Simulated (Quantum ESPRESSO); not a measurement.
# GeCl2 (invented, fluorite type): band edges, effective masses and transport, part 4 of 6

Aim: where do the bands of GeCl2 (invented, fluorite type) have their extrema, how heavy are electrons and holes, and what Seebeck coefficient follows?

Quantum ESPRESSO 7.5; DFT LDA, scalar-relativistic, plane waves, PseudoDojo norm-conserving pseudopotentials.

So far, gap on the ground-state mesh (eV): step 2 (a first look on a coarse mesh) 1.72; step 3 (relaxation) 2.26. The relaxed cell has a = 6.395 Å (conventional setting).

## 5. Band mesh and path

Transport needs the bands over the whole zone. They are solved at fixed density on 16×16×16 points, with empty bands.

nscf.in

```
&control
  verbosity = 'high'
   calculation = 'nscf'
   prefix = 'x'
   outdir = './tmp'
   pseudo_dir = './pseudo'
/
&system
  nbnd = 23
   ibrav = 0
   nat = 3
   ntyp = 2
   ecutwfc = 78.0
   occupations = 'fixed'
/
&electrons
  diago_full_acc = .true.
  diago_thr_init = 1.0d-9
   conv_thr = 1.0d-12
   mixing_beta = 0.7
   electron_maxstep = 100
/
ATOMIC_SPECIES
 Ge     72.6300  Ge.upf
 Cl     35.4500  Cl.upf
CELL_PARAMETERS angstrom
     0.000000000    3.197587237    3.197587237
     3.197587237    0.000000000    3.197587237
     3.197587237    3.197587237    0.000000000
ATOMIC_POSITIONS crystal
 Ge     0.000000000   0.000000000   0.000000000
 Cl     0.250000000   0.250000000   0.250000000
 Cl     0.750000000   0.750000000   0.750000000
K_POINTS automatic
 16 16 16 0 0 0
```

Run with:

```bash
> OMP_NUM_THREADS=1 mpirun -n 4 pw.x -nk 4 -in nscf.in > nscf.out
```

The program printed:

```text
[banner, memory and clock lines left out]
Program PWSCF v.7.5

     Atomic positions and unit cell read from directory:
     ./tmp/x.save/

     Message from routine setup:
     using ibrav=0 with symmetry is DISCOURAGED, use correct ibrav instead

     G-vector sticks info

     bravais-lattice index     =            0
     lattice parameter (alat)  =       8.5455  a.u.
     unit-cell volume          =     441.2592 (a.u.)^3
     number of atoms/cell      =            3
     number of atomic types    =            2
     number of electrons       =        28.00
     number of Kohn-Sham states=           23
     kinetic-energy cutoff     =      78.0000  Ry
     charge density cutoff     =     312.0000  Ry
     Exchange-correlation= SLA  PW   NOGX NOGC
                           (   1   4   0   0   0   0   0)

     celldm(1)=   8.545476  celldm(2)=   0.000000  celldm(3)=   0.000000
     celldm(4)=   0.000000  celldm(5)=   0.000000  celldm(6)=   0.000000

     crystal axes: (cart. coord. in units of alat)
               a(1) = (   0.000000   0.707107   0.707107 )
               a(2) = (   0.707107   0.000000   0.707107 )
               a(3) = (   0.707107   0.707107   0.000000 )

     reciprocal axes: (cart. coord. in units 2 pi/alat)
               b(1) = ( -0.707107  0.707107  0.707107 )
               b(2) = (  0.707107 -0.707107  0.707107 )
               b(3) = (  0.707107  0.707107 -0.707107 )

     PseudoPot. # 1 for Ge read from file:
     ./pseudo/Ge.upf
     Pseudo is Norm-conserving + core correction, Zval = 14.0
     Using radial grid of 1524 points,  6 beta functions with:
                l(1) =   0
                l(2) =   0
                l(3) =   1
                l(4) =   1
                l(5) =   2
                l(6) =   2

     PseudoPot. # 2 for Cl read from file:
     ./pseudo/Cl.upf
     Pseudo is Norm-conserving + core correction, Zval =  7.0
     Using radial grid of 1016 points,  6 beta functions with:
                l(1) =   0
                l(2) =   0
                l(3) =   1
                l(4) =   1
                l(5) =   2
                l(6) =   2

     atomic species   valence    mass     pseudopotential
     Ge               14.00    72.63000     Ge( 1.00)
     Cl                7.00    35.45000     Cl( 1.00)

     48 Sym. Ops., with inversion, found

   Cartesian axes

     site n.     atom                  positions (alat units)
         1        Ge     tau(   1) = (   0.0000000   0.0000000   0.0000000  )
         2        Cl     tau(   2) = (   0.3535534   0.3535534   0.3535534  )
         3        Cl     tau(   3) = (   1.0606602   1.0606602   1.0606602  )

   Crystallographic axes

     site n.     atom                  positions (cryst. coord.)
         1        Ge     tau(   1) = (  0.0000000  0.0000000  0.0000000  )
         2        Cl     tau(   2) = (  0.2500000  0.2500000  0.2500000  )
         3        Cl     tau(   3) = (  0.7500000  0.7500000  0.7500000  )

     number of k points=   145
                       cart. coord. in units 2pi/alat
        k(    1) = (   0.0000000   0.0000000   0.0000000), wk =   0.0004883
        k(    2) = (   0.0441942   0.0441942  -0.0441942), wk =   0.0039062
        k(    3) = (   0.0883883   0.0883883  -0.0883883), wk =   0.0039062
        k(    4) = (   0.1325825   0.1325825  -0.1325825), wk =   0.0039062
        k(    5) = (   0.1767767   0.1767767  -0.1767767), wk =   0.0039062
        k(    6) = (   0.2209709   0.2209709  -0.2209709), wk =   0.0039062
        [...]

                       cryst. coord.
        k(    1) = (   0.0000000   0.0000000   0.0000000), wk =   0.0004883
        k(    2) = (   0.0000000   0.0000000   0.0625000), wk =   0.0039062
        k(    3) = (   0.0000000   0.0000000   0.1250000), wk =   0.0039062
        k(    4) = (  -0.0000000  -0.0000000   0.1875000), wk =   0.0039062
        k(    5) = (   0.0000000   0.0000000   0.2500000), wk =   0.0039062
        k(    6) = (   0.0000000   0.0000000   0.3125000), wk =   0.0039062
        [...]

     Dense  grid:    40857 G-vectors     FFT dimensions: (  50,  50,  50)

     Dynamical RAM for                 wfc:       1.80 MB

     Dynamical RAM for     wfc (w. buffer):       1.80 MB

     Dynamical RAM for           str. fact:       1.25 MB

     Dynamical RAM for           local pot:       0.00 MB

     Dynamical RAM for          nlocal pot:       4.23 MB

     Dynamical RAM for                qrad:       2.84 MB

     Dynamical RAM for          rho,v,vnew:       4.73 MB

     Dynamical RAM for           G-vectors:       2.65 MB

     Dynamical RAM for          h,s,v(r/c):       0.10 MB

     Dynamical RAM for          <psi|beta>:       0.02 MB

     Dynamical RAM for                 psi:       3.60 MB

     Dynamical RAM for                hpsi:       3.60 MB

     Dynamical RAM for      wfcinit/wfcrot:       3.62 MB

     The potential is recalculated from file :
     ./tmp/x.save/charge-density

     Starting wfcs are   17 randomized atomic wfcs +    6 random wfcs

     Band Structure Calculation
     Davidson diagonalization with overlap

     Computing kpt #:     1  of    37 on this pool

     Computing kpt #:     2  of    37 on this pool

     Computing kpt #:     3  of    37 on this pool

     Computing kpt #:     4  of    37 on this pool

     Computing kpt #:     5  of    37 on this pool

     Computing kpt #:     6  of    37 on this pool

     Computing kpt #:     7  of    37 on this pool

     Computing kpt #:     8  of    37 on this pool

     Computing kpt #:     9  of    37 on this pool

     Computing kpt #:    10  of    37 on this pool

     Computing kpt #:    11  of    37 on this pool

     Computing kpt #:    12  of    37 on this pool

     Computing kpt #:    13  of    37 on this pool

     Computing kpt #:    14  of    37 on this pool

     Computing kpt #:    15  of    37 on this pool

     Computing kpt #:    16  of    37 on this pool

[...]
Computing kpt #:    30  of    37 on this pool

     Computing kpt #:    31  of    37 on this pool

     Computing kpt #:    32  of    37 on this pool

     Computing kpt #:    33  of    37 on this pool

     Computing kpt #:    34  of    37 on this pool

     Computing kpt #:    35  of    37 on this pool

     Computing kpt #:    36  of    37 on this pool

     Computing kpt #:    37  of    37 on this pool

     ethr =  1.00E-09,  avg # of iterations = 43.0

     End of band structure calculation

          k = 0.0000 0.0000 0.0000 (  5065 PWs)   bands (ev):

   -19.0193 -19.0193 -19.0192 -19.0192 -19.0192 -10.1322  -8.0172   0.1398
     1.9802   1.9802   1.9802   3.3888   3.3888   3.3888   7.6384   7.6384
     7.6384  12.8214  12.8214  13.0942  18.9624  18.9624  18.9624

          k = 0.0442 0.0442-0.0442 (  5065 PWs)   bands (ev):

   -19.0193 -19.0193 -19.0192 -19.0191 -19.0191 -10.1108  -8.0339   0.0273
     1.9308   1.9742   1.9742   3.3649   3.3649   3.5607   7.6640   7.6875
     7.6875  12.8937  12.8937  13.2231  18.5468  18.8737  18.8737

          k = 0.0884 0.0884-0.0884 (  5083 PWs)   bands (ev):

   -19.0194 -19.0193 -19.0193 -19.0189 -19.0189 -10.0474  -8.0842  -0.2700
     1.8667   1.9585   1.9585   3.2961   3.2961   3.9368   7.7687   7.8320
     7.8320  13.1017  13.1017  13.5701  17.7968  18.6044  18.6044

          k = 0.1326 0.1326-0.1326 (  5107 PWs)   bands (ev):

   -19.0197 -19.0194 -19.0194 -19.0187 -19.0187  -9.9441  -8.1678  -0.6603
     1.8506   1.9393   1.9393   3.1909   3.1909   4.3262   8.0119   8.0623
     8.0623  13.4188  13.4188  13.9978  17.1666  18.1789  18.1789

     [... levels at further points cut ...]
          k =-0.7071 0.3536 0.0000 (  5124 PWs)   bands (ev):

   -19.0198 -19.0198 -19.0195 -19.0189 -19.0169  -8.8988  -8.8988  -2.8410
     0.2642   2.1074   2.1074   4.2224   4.5150   4.6075   9.5006   9.5686
     9.5686  12.8954  15.4003  15.4003  15.9490  17.2060  17.2060

     highest occupied, lowest unoccupied level (ev):     5.1106    7.3532

     XML data file, pseudopotentials, collected wavefunctions
```

Run time: 64 s. Hardware: 4 MPI ranks of Arm Neoverse V1, shared host; peak memory 0.08 GiB.

This step gave:

```yaml
gap_on_the_band_mesh: 2.243 eV
```

## 6. Bands along a path

Eigenvalues along a path through the zone show the dispersion between the points of the mesh.

A path through the symmetry points, for the eye.

bands.in, as its differences from nscf.in of step 5:

```diff
@@ -2,3 +2,3 @@
   verbosity = 'high'
-   calculation = 'nscf'
+   calculation = 'bands'
    prefix = 'x'
@@ -33,3 +33,12 @@
  Cl     0.750000000   0.750000000   0.750000000
-K_POINTS automatic
- 16 16 16 0 0 0
+K_POINTS crystal
+ 50
+   0.000000000  0.000000000  0.000000000 1
+   0.062500000  0.000000000  0.062500000 1
+   0.125000000  0.000000000  0.125000000 1
+   0.187500000  0.000000000  0.187500000 1
+   0.250000000  0.000000000  0.250000000 1
+   0.312500000  0.000000000  0.312500000 1
+   0.375000000  0.000000000  0.375000000 1
+   0.437500000  0.000000000  0.437500000 1
+      [... 42 more points cut here ...]
```

Run with:

```bash
> OMP_NUM_THREADS=1 mpirun -n 4 pw.x -nk 4 -in bands.in > bands.out
```

The program printed:

```text
[banner, memory and clock lines left out]
Program PWSCF v.7.5

     Atomic positions and unit cell read from directory:
     ./tmp/x.save/

     Message from routine setup:
     using ibrav=0 with symmetry is DISCOURAGED, use correct ibrav instead

     G-vector sticks info

     bravais-lattice index     =            0
     lattice parameter (alat)  =       8.5455  a.u.
     unit-cell volume          =     441.2592 (a.u.)^3
     number of atoms/cell      =            3
     number of atomic types    =            2
     number of electrons       =        28.00
     number of Kohn-Sham states=           23
     kinetic-energy cutoff     =      78.0000  Ry
     charge density cutoff     =     312.0000  Ry
     Exchange-correlation= SLA  PW   NOGX NOGC
                           (   1   4   0   0   0   0   0)

     celldm(1)=   8.545476  celldm(2)=   0.000000  celldm(3)=   0.000000
     celldm(4)=   0.000000  celldm(5)=   0.000000  celldm(6)=   0.000000

     crystal axes: (cart. coord. in units of alat)
               a(1) = (   0.000000   0.707107   0.707107 )
               a(2) = (   0.707107   0.000000   0.707107 )
               a(3) = (   0.707107   0.707107   0.000000 )

     reciprocal axes: (cart. coord. in units 2 pi/alat)
               b(1) = ( -0.707107  0.707107  0.707107 )
               b(2) = (  0.707107 -0.707107  0.707107 )
               b(3) = (  0.707107  0.707107 -0.707107 )

     PseudoPot. # 1 for Ge read from file:
     ./pseudo/Ge.upf
     Pseudo is Norm-conserving + core correction, Zval = 14.0
     Using radial grid of 1524 points,  6 beta functions with:
                l(1) =   0
                l(2) =   0
                l(3) =   1
                l(4) =   1
                l(5) =   2
                l(6) =   2

     PseudoPot. # 2 for Cl read from file:
     ./pseudo/Cl.upf
     Pseudo is Norm-conserving + core correction, Zval =  7.0
     Using radial grid of 1016 points,  6 beta functions with:
                l(1) =   0
                l(2) =   0
                l(3) =   1
                l(4) =   1
                l(5) =   2
                l(6) =   2

     atomic species   valence    mass     pseudopotential
     Ge               14.00    72.63000     Ge( 1.00)
     Cl                7.00    35.45000     Cl( 1.00)

     48 Sym. Ops., with inversion, found

   Cartesian axes

     site n.     atom                  positions (alat units)
         1        Ge     tau(   1) = (   0.0000000   0.0000000   0.0000000  )
         2        Cl     tau(   2) = (   0.3535534   0.3535534   0.3535534  )
         3        Cl     tau(   3) = (   1.0606602   1.0606602   1.0606602  )

   Crystallographic axes

     site n.     atom                  positions (cryst. coord.)
         1        Ge     tau(   1) = (  0.0000000  0.0000000  0.0000000  )
         2        Cl     tau(   2) = (  0.2500000  0.2500000  0.2500000  )
         3        Cl     tau(   3) = (  0.7500000  0.7500000  0.7500000  )

     number of k points=    50
                       cart. coord. in units 2pi/alat
        k(    1) = (   0.0000000   0.0000000   0.0000000), wk =   0.0400000
        k(    2) = (   0.0000000   0.0883883   0.0000000), wk =   0.0400000
        k(    3) = (   0.0000000   0.1767767   0.0000000), wk =   0.0400000
        k(    4) = (  -0.0000000   0.2651650   0.0000000), wk =   0.0400000
        k(    5) = (   0.0000000   0.3535534   0.0000000), wk =   0.0400000
        k(    6) = (   0.0000000   0.4419417  -0.0000000), wk =   0.0400000
        [...]

                       cryst. coord.
        k(    1) = (   0.0000000   0.0000000   0.0000000), wk =   0.0400000
        k(    2) = (   0.0625000   0.0000000   0.0625000), wk =   0.0400000
        k(    3) = (   0.1250000   0.0000000   0.1250000), wk =   0.0400000
        k(    4) = (   0.1875000   0.0000000   0.1875000), wk =   0.0400000
        k(    5) = (   0.2500000   0.0000000   0.2500000), wk =   0.0400000
        k(    6) = (   0.3125000   0.0000000   0.3125000), wk =   0.0400000
        [...]

     Dense  grid:    40857 G-vectors     FFT dimensions: (  50,  50,  50)

     Dynamical RAM for                 wfc:       1.80 MB

     Dynamical RAM for     wfc (w. buffer):       1.80 MB

     Dynamical RAM for           str. fact:       1.25 MB

     Dynamical RAM for           local pot:       0.00 MB

     Dynamical RAM for          nlocal pot:       4.23 MB

     Dynamical RAM for                qrad:       2.84 MB

     Dynamical RAM for          rho,v,vnew:       4.73 MB

     Dynamical RAM for           G-vectors:       2.65 MB

     Dynamical RAM for          h,s,v(r/c):       0.10 MB

     Dynamical RAM for          <psi|beta>:       0.02 MB

     Dynamical RAM for                 psi:       3.60 MB

     Dynamical RAM for                hpsi:       3.60 MB

     Dynamical RAM for      wfcinit/wfcrot:       3.62 MB

     The potential is recalculated from file :
     ./tmp/x.save/charge-density

     Starting wfcs are   17 randomized atomic wfcs +    6 random wfcs

     Band Structure Calculation
     Davidson diagonalization with overlap

     Computing kpt #:     1  of    13 on this pool

     Computing kpt #:     2  of    13 on this pool

     Computing kpt #:     3  of    13 on this pool

     Computing kpt #:     4  of    13 on this pool

     Computing kpt #:     5  of    13 on this pool

     Computing kpt #:     6  of    13 on this pool

     Computing kpt #:     7  of    13 on this pool

     Computing kpt #:     8  of    13 on this pool

     Computing kpt #:     9  of    13 on this pool

     Computing kpt #:    10  of    13 on this pool

     Computing kpt #:    11  of    13 on this pool

     Computing kpt #:    12  of    13 on this pool

     Computing kpt #:    13  of    13 on this pool

     ethr =  1.00E-09,  avg # of iterations = 41.3

     End of band structure calculation

          k = 0.0000 0.0000 0.0000 (  5065 PWs)   bands (ev):

   -19.0193 -19.0193 -19.0192 -19.0192 -19.0192 -10.1322  -8.0172   0.1398
     1.9802   1.9802   1.9802   3.3888   3.3888   3.3888   7.6384   7.6384
     7.6384  12.8214  12.8214  13.0942  18.9624  18.9624  18.9624

          k = 0.0000 0.0884 0.0000 (  5081 PWs)   bands (ev):

   -19.0193 -19.0193 -19.0193 -19.0191 -19.0191 -10.1038  -8.0391  -0.0094
     1.8914   1.8914   2.0677   3.4452   3.4484   3.4484   7.5762   7.7516
     7.7516  12.8692  12.9606  13.2673  18.6524  18.6524  18.7870

          k = 0.0000 0.1768 0.0000 (  5089 PWs)   bands (ev):

   -19.0197 -19.0194 -19.0192 -19.0188 -19.0188 -10.0208  -8.1005  -0.4029
     1.6729   1.6729   2.3217   3.5674   3.5913   3.5913   7.4456   8.0715
     8.0715  13.0114  13.3102  13.7309  18.0315  18.0315  18.4372

          k =-0.0000 0.2652 0.0000 (  5105 PWs)   bands (ev):

   -19.0202 -19.0195 -19.0191 -19.0184 -19.0184  -9.8904  -8.1894  -0.9341
     1.4036   1.4036   2.7174   3.6724   3.7656   3.7656   7.3532   8.5450
     8.5450  13.2443  13.6692  14.3551  17.3935  17.3935  18.3136

     [... levels at further points cut ...]
          k = 0.0000 0.7071 0.0000 (  5104 PWs)   bands (ev):

   -19.0227 -19.0199 -19.0185 -19.0169 -19.0169  -9.2144  -8.5340  -2.8947
     0.5888   0.5888   3.5833   4.3690   4.3690   4.7686   7.9524  10.4666
    10.4666  12.2981  14.8492  15.0169  17.3719  17.3719  17.6818

     XML data file, pseudopotentials, collected wavefunctions
```

Elapsed: 23 s, on 4 MPI ranks; peak memory 0.08 GiB; 90 s of CPU time.

Electronic bands along the path, in eV, zero at the Fermi or highest occupied level of the dense run; v1 is the highest filled band, c1 the lowest empty one:

| point | v4 | v3 | v2 | v1 | c1 | c2 | c3 | c4 |
| --- | --- | --- | --- | --- | --- | --- | --- | --- |
| Γ | -3.13 | -1.72 | -1.72 | -1.72 | 2.53 | 2.53 | 2.53 | 7.71 |
| X | -1.53 | -0.74 | -0.74 | -0.34 | 2.84 | 5.36 | 5.36 | 7.19 |
| U | -1.74 | -1.20 | -0.94 | -0.47 | 3.99 | 4.70 | 4.85 | 7.29 |
| jump to K | -1.74 | -1.20 | -0.94 | -0.47 | 3.99 | 4.70 | 4.85 | 7.29 |
| Γ | -3.13 | -1.72 | -1.72 | -1.72 | 2.53 | 2.53 | 2.53 | 7.71 |
| L | -3.16 | -2.41 | -2.41 | 0.00 | 4.21 | 4.21 | 5.00 | 8.35 |
| W | -3.00 | -0.89 | -0.60 | -0.50 | 4.39 | 4.46 | 4.46 | 7.79 |
| X | -1.53 | -0.74 | -0.74 | -0.34 | 2.84 | 5.36 | 5.36 | 7.19 |

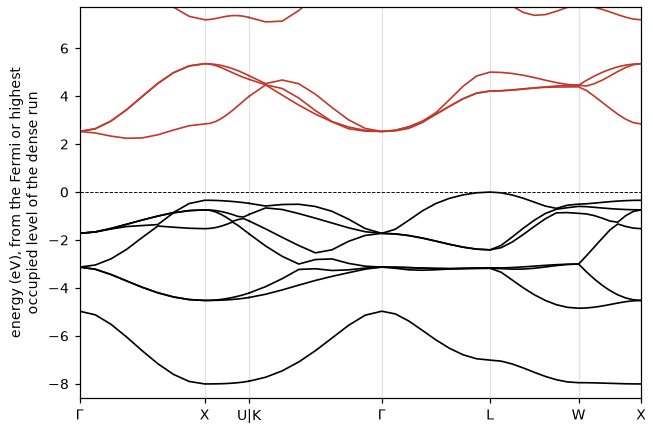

Electronic bands along the path; lines of filled and empty bands in two colours.

On this path the gap is indirect, 2.24 eV, with the valence top at L and the conduction bottom between Γ and X. The least direct gap is 3.18 eV.

(Part 4 of 6 ends here.)

[Launcher and loader lines and one remark on files are left out of these logs.]

[Logs are printed without paths, hosts, clocks, repeated set-up lines and the standing remarks that a program may print on its own settings, such as how far it seeks lower states.]

[Hosts, paths, dates, database ids (printed as entryN), source tags and the programs' standing remarks are cut or masked in the printed files.]
